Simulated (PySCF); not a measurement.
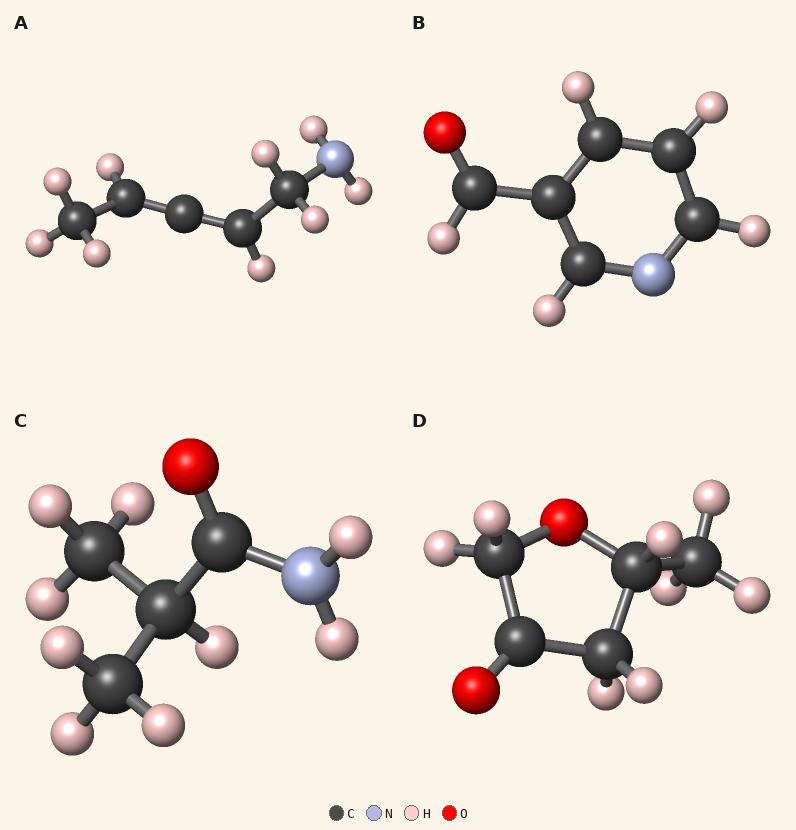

(Drawn from a calculation with PySCF.)

Question: Match each picture to its SMILES.
(1) CC(C)C(N)=O
(2) CC=C=CCN
(3) C[C@@H]1CC(=O)CO1
(4) O=Cc1cccnc1

Answer: A is (2), B is (4), C is (1), D is (3).

Timing: 4 timed runs behind this (inputs of 13 to 15 atoms) needed 26 to 30 s of wall time each, on one thread (processor not recorded).
